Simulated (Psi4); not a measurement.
**Single-point calculation of C₂H₃Si**

System: C₂H₃Si, multiplicity 2.
Method: MP2/cc-pVDZ-DK, UHF, sfX2C (Psi4 1.11).

The geometry comes from this level: PBE0-D4/def2-TZVP.

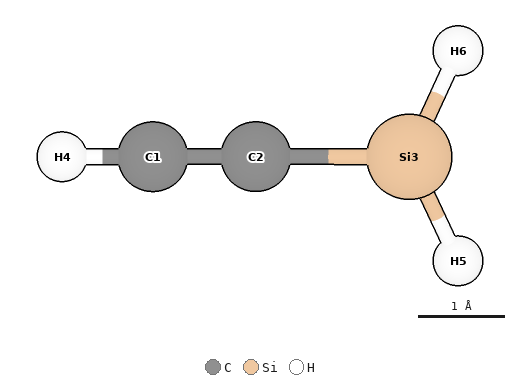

Fig. 1: The input geometry (ball-and-stick view, seen on its broad side; atoms are numbered from 1 in the order of the input).

The input (calc.py)
```python
import psi4

psi4.set_memory('1600 MB')
psi4.set_num_threads(1)
psi4.set_output_file('output.dat', False)

molecule = psi4.geometry("""
0 2
C      1.019700    -1.302300     0.535000
C      0.376000    -0.354500     0.145700
Si    -0.444500     1.136900    -0.449500
H      1.575400    -2.144400     0.879400
H     -1.137600     0.894600    -1.738800
H     -1.346900     1.705600     0.581800
units angstrom
symmetry c1
""")

psi4.set_options({
    'reference': 'uhf',
    'freeze_core': True,
    'mp2_type': 'df',
    'level_shift': 0.5,
    'maxiter': 60,
    'relativistic': 'x2c',
})

result = psi4.energy("mp2/cc-pVDZ-DK", molecule=molecule)
print(f'total energy {result:.8f} hartree = {result * 27.211386:.5f} eV')
```

Run on 1 thread of AMD EPYC (Zen 5), 24 GiB of memory available, shared host.

Command:
```bash
python calc.py
```

What the program printed
```
Psi4 1.11 release

Relativistic analytic gradients are not implemented yet, re-routing to finite differences.
    SCF Algorithm Type (re)set to DF.

   => Loading Basis Set <=

    Name: CC-PVDZ-DK
    Role: ORBITAL
    Keyword: BASIS

         ---------------------------------------------------------
                                   SCF
                              UHF Reference
                        1 Threads,   1525 MiB Core
         ---------------------------------------------------------

  ==> Geometry <==

    Molecular point group: c1
    Full point group: C1

    Geometry (in Angstrom), charge = 0, multiplicity = 2:

       Center              X                  Y                   Z               Mass
    ------------   -----------------  -----------------  -----------------  -----------------
         C            0.957946952426    -1.527475345263     0.620217572368    12.000000000000
         C            0.314246952426    -0.579675345263     0.230917572368    12.000000000000
         SI          -0.506253047574     0.911724654737    -0.364282427632    27.976926534650
         H            1.513646952426    -2.369575345263     0.964617572368     1.007825032230
         H           -1.199353047574     0.669424654737    -1.653582427632     1.007825032230
         H           -1.408653047574     1.480424654737     0.667017572368     1.007825032230

  Running in c1 symmetry.

  Rotational constants: A =      4.48853  B =      0.17067  C =      0.16665 [cm^-1]
  Rotational constants: A = 134562.59856  B =   5116.50038  C =   4996.18529 [MHz]
  Nuclear repulsion =   75.762560947667225

  Charge       = 0
  Multiplicity = 2
  Electrons    = 29
  Nalpha       = 15
  Nbeta        = 14

  ==> Algorithm <==

  SCF Algorithm Type is DF.
  DIIS enabled.
  MOM disabled.
  Fractional occupation disabled.
  Guess Type is SAD.
  Energy threshold   = 1.00e-08
  Density threshold  = 1.00e-08
  Integral threshold = 1.00e-12

  ==> Primary Basis <==

  Basis Set: CC-PVDZ-DK
    Blend: CC-PVDZ-DK
    Number of shells: 29
    Number of basis functions: 61
    Number of Cartesian functions: 64
    Spherical Harmonics?: true
    Max angular momentum: 2

   => Loading Basis Set <=

    Name: (CC-PVDZ-DK AUX)
    Role: JKFIT
    Keyword: DF_BASIS_SCF

   => Loading Basis Set <=

    Name: (CC-PVDZ-DK AUX)
    Role: DECON
    Keyword: BASIS_RELATIVISTIC

  ==> Integral Setup <==

  DFHelper Memory: AOs need 0.011 GiB; user supplied 1.118 GiB.
  SCF_SUBTYPE=INCORE selected. In-core MEM_DF algorithm will be used.
  Using in-core AOs.

  ==> MemDFJK: Density-Fitted J/K Matrices <==

    J tasked:                   Yes
    K tasked:                   Yes
    wK tasked:                   No
    Memory [MiB]:              1144
    Algorithm:                 Core
    Schwarz Cutoff:           1E-12
    Mask sparsity (%):       0.2687
    Fitting Condition:        1E-10

   => Auxiliary Basis Set <=

  Basis Set: (CC-PVDZ-DK AUX)
    Blend: DEF2-UNIVERSAL-JKFIT
    Number of shells: 106
    Number of basis functions: 332
    Number of Cartesian functions: 393
    Spherical Harmonics?: true
    Max angular momentum: 4

 OEINTS: Using relativistic (X2C) overlap, kinetic, and potential integrals.
         ------------------------------------------------------------
         Spin-Free X2C Integrals at the One-Electron Level (SFX2C-1e)
         ------------------------------------------------------------

  ==> X2C Options <==

    Computational Basis: CC-PVDZ-DK
    X2C Basis: (CC-PVDZ-DK AUX)
    The X2C Hamiltonian will be computed in the X2C Basis

    Comparing only 61 out of 114 elements of H_Dirac

    The 1-norm of |H_X2C - H_Dirac| is: 57.126477443716

    WARNING: The X2C and Dirac Hamiltonians have substatially different eigenvalues!
             This is probably caused by the recontraction of the basis set.

  Minimum eigenvalue in the overlap matrix is 7.1057038888E-04.
  Reciprocal condition number of the overlap matrix is 1.8169578715E-04.
    Using symmetric orthogonalization.

  ==> Pre-Iterations <==

  SCF Guess: Superposition of Atomic Densities via on-the-fly atomic UHF (no occupation information).

   -------------------------
    Irrep   Nso     Nmo
   -------------------------
     A         61      61
   -------------------------
    Total      61      61
   -------------------------

  ==> Iterations <==

                           Total Energy        Delta E     RMS |[F,P]|

   @DF-UHF iter SAD:  -365.93577475759815   -3.65936e+02   0.00000e+00
   @DF-UHF iter   1:  -366.86725629062704   -9.31482e-01   4.72396e-03 DIIS/ADIIS
   @DF-UHF iter   2:  -366.93118615560809   -6.39299e-02   2.19528e-03 DIIS/ADIIS
   @DF-UHF iter   3:  -366.94504271938951   -1.38566e-02   6.12817e-04 DIIS/ADIIS
   @DF-UHF iter   4:  -366.94803831850004   -2.99560e-03   2.89092e-04 DIIS/ADIIS
   @DF-UHF iter   5:  -366.94847616530558   -4.37847e-04   1.56475e-04 DIIS/ADIIS
   @DF-UHF iter   6:  -366.94868632610394   -2.10161e-04   8.36447e-05 DIIS
   @DF-UHF iter   7:  -366.94879360649259   -1.07280e-04   7.21349e-05 DIIS
   @DF-UHF iter   8:  -366.94892433579111   -1.30729e-04   6.41487e-05 DIIS
   @DF-UHF iter   9:  -366.94921139376982   -2.87058e-04   4.22920e-05 DIIS
   @DF-UHF iter  10:  -366.94933025494026   -1.18861e-04   2.29366e-05 DIIS
   @DF-UHF iter  11:  -366.94934647170589   -1.62168e-05   1.50623e-05 DIIS
   @DF-UHF iter  12:  -366.94935551372998   -9.04202e-06   8.95254e-06 DIIS
   @DF-UHF iter  13:  -366.94935739350950   -1.87978e-06   4.11166e-06 DIIS
   @DF-UHF iter  14:  -366.94935797656387   -5.83054e-07   1.91066e-06 DIIS
   @DF-UHF iter  15:  -366.94935803454297   -5.79791e-08   6.79650e-07 DIIS
   @DF-UHF iter  16:  -366.94935804522675   -1.06838e-08   2.33298e-07 DIIS
   @DF-UHF iter  17:  -366.94935804590534   -6.78597e-10   1.05170e-07 DIIS
   @DF-UHF iter  18:  -366.94935804598146   -7.61133e-11   4.71078e-08 DIIS
   @DF-UHF iter  19:  -366.94935804599515   -1.36993e-11   1.77273e-08 DIIS
   @DF-UHF iter  20:  -366.94935804599925   -4.09273e-12   5.14848e-09 DIIS
  Energy and wave function converged.

  ==> Post-Iterations <==

   @Spin Contamination Metric:   1.043265597E-01
   @S^2 Expected:                7.500000000E-01
   @S^2 Observed:                8.543265597E-01
   @S   Expected:                5.000000000E-01
   @S   Observed:                5.000000000E-01

    Orbital Energies [Eh]
    ---------------------

    Alpha Occupied:

       1A    -68.966567     2A    -11.263797     3A    -11.228707
       4A     -6.178992     5A     -4.263678     6A     -4.255211
       7A     -4.254280     8A     -1.036341     9A     -0.786998
      10A     -0.713638    11A     -0.548978    12A     -0.503343
      13A     -0.436449    14A     -0.408121    15A     -0.325905

    Alpha Virtual:

      16A      0.134744    17A      0.146263    18A      0.178941
      19A      0.201395    20A      0.230528    21A      0.248310
      22A      0.355824    23A      0.408185    24A      0.426778
      25A      0.451640    26A      0.507601    27A      0.558887
      28A      0.576772    29A      0.609674    30A      0.621776
      31A      0.695689    32A      0.714551    33A      0.771967
      34A      0.855636    35A      0.889493    36A      0.906993
      37A      0.915123    38A      1.092190    39A      1.096968
      40A      1.171776    41A      1.252674    42A      1.260807
      43A      1.351676    44A      1.359848    45A      1.407065
      46A      1.517379    47A      1.560894    48A      1.655905
      49A      1.674801    50A      1.705523    51A      1.711158
      52A      1.830862    53A      1.928999    54A      1.943236
      55A      2.144158    56A      2.276427    57A      2.278664
      58A      2.506486    59A      2.536461    60A      2.799271
      61A      3.452544

    Beta Occupied:

       1A    -68.960574     2A    -11.250713     3A    -11.239658
       4A     -6.169930     5A     -4.250545     6A     -4.250092
       7A     -4.241730     8A     -1.028153     9A     -0.764273
      10A     -0.693328    11A     -0.548410    12A     -0.499276
      13A     -0.413268    14A     -0.402629

    Beta Virtual:

      15A      0.046140    16A      0.153005    17A      0.174809
      18A      0.197148    19A      0.210493    20A      0.238401
      21A      0.267989    22A      0.368521    23A      0.413365
      24A      0.458538    25A      0.510959    26A      0.520155
      27A      0.586395    28A      0.599878    29A      0.623498
      30A      0.649326    31A      0.738264    32A      0.741978
      33A      0.802423    34A      0.858328    35A      0.880145
      36A      0.892083    37A      0.919302    38A      1.093580
      39A      1.100640    40A      1.171692    41A      1.259819
      42A      1.270482    43A      1.355393    44A      1.367383
      45A      1.415052    46A      1.521472    47A      1.568054
      48A      1.660566    49A      1.676048    50A      1.708583
      51A      1.715315    52A      1.830645    53A      1.930693
      54A      1.943701    55A      2.147725    56A      2.281283
      57A      2.281803    58A      2.512576    59A      2.538787
      60A      2.797403    61A      3.457990

    Final Occupation by Irrep:
              A
    DOCC [    14 ]
    SOCC [     1 ]
    NA   [    15 ]
    NB   [    14 ]

  @DF-UHF Final Energy:  -366.94935804599925

   => Energetics <=

    Nuclear Repulsion Energy =             75.7625609476672253
    One-Electron Energy =                -655.5402531521292531
    Two-Electron Energy =                 212.8283341584628374
    Total Energy =                       -366.9493580459991904

  UHF NO Occupations:
  HONO-2 :   13  A 1.9849279
  HONO-1 :   14  A 1.9655175
  HONO-0 :   15  A 1.0000000
  LUNO+0 :   16  A 0.0344825
  LUNO+1 :   17  A 0.0150721
  LUNO+2 :   18  A 0.0014054
  LUNO+3 :   19  A 0.0009976

Computation Completed

Properties will be evaluated at   0.000000,   0.000000,   0.000000 [a0]

Properties computed using the SCF density matrix

 Multipole Moments:

 ------------------------------------------------------------------------------------
     Multipole            Electronic (a.u.)      Nuclear  (a.u.)        Total (a.u.)
 ------------------------------------------------------------------------------------

 L = 1.  Multiply by 2.5417464519 to convert [e a0] to [Debye]
 Dipole X            :          1.2010253           -1.0369653            0.1640600
 Dipole Y            :          0.0457598           -0.1861097           -0.1403499
 Dipole Z            :          0.0923804           -0.0285167            0.0638636
 Magnitude           :                                                    0.2251496

 ------------------------------------------------------------------------------------

	total time  =          1 seconds =       0.02 minutes

  //>>>>>>>>>>>>>>>>>>>>>>>>>>>>>>>>>>>//
  //               DFMP2               //
  //<<<<<<<<<<<<<<<<<<<<<<<<<<<<<<<<<<<//

   => Loading Basis Set <=

    Name: (CC-PVDZ-DK AUX)
    Role: RIFIT
    Keyword: DF_BASIS_MP2

	 --------------------------------------------------------
	                          DF-MP2
	      2nd-Order Density-Fitted Moller-Plesset Theory
	              UMP2 Wavefunction,   1 Threads

	 --------------------------------------------------------

	 --------------------------------------------------------
	                 NBF =    61, NAUX =   617
	 --------------------------------------------------------
	   CLASS    FOCC     OCC    AOCC    AVIR     VIR    FVIR
	   ALPHA       7      15       8      46      46       0
	    BETA       7      14       7      47      47       0
	 --------------------------------------------------------

	-----------------------------------------------------------
	 ==================> DF-MP2 Energies <====================
	-----------------------------------------------------------
	 Reference Energy          =    -366.9493580459992472 [Eh]
	 Singles Energy            =      -0.0000000000000000 [Eh]
	 Same-Spin Energy          =      -0.0761373536967042 [Eh]
	 Opposite-Spin Energy      =      -0.2480666438742567 [Eh]
	 Correlation Energy        =      -0.3242039975709609 [Eh]
	 Total Energy              =    -367.2735620435702231 [Eh]
	-----------------------------------------------------------
	 ================> DF-SCS-MP2 Energies <==================
	-----------------------------------------------------------
	 SCS Same-Spin Scale       =       0.3333333333333333 [-]
	 SCS Opposite-Spin Scale   =       1.2000000000000000 [-]
	 SCS Same-Spin Energy      =      -0.0253791178989014 [Eh]
	 SCS Opposite-Spin Energy  =      -0.2976799726491081 [Eh]
	 SCS Correlation Energy    =      -0.3230590905480095 [Eh]
	 SCS Total Energy          =    -367.2724171365472330 [Eh]
	-----------------------------------------------------------

	total time  =          0 seconds =       0.00 minutes
```

Results in brief

| quantity | value |
| --- | --- |
| outcome | converged |
| total energy | −367.273562 hartree |
| SCF energy | −366.949358 hartree |
| MP2 energy | −367.273562 hartree |
| correlation energy | −0.324204 hartree |
| basis functions | 61 |
| ⟨S²⟩ | 0.854 |
| wall time | 1.6 s |
| peak memory | 0.26 GiB |

Notes

Settings chosen away from the usual ones: level_shift set to 0.5. The record of the run, not the program, notes: spin contaminated. ⟨S²⟩ is 0.85 against 0.75 for a pure state: the solution is spin-contaminated.
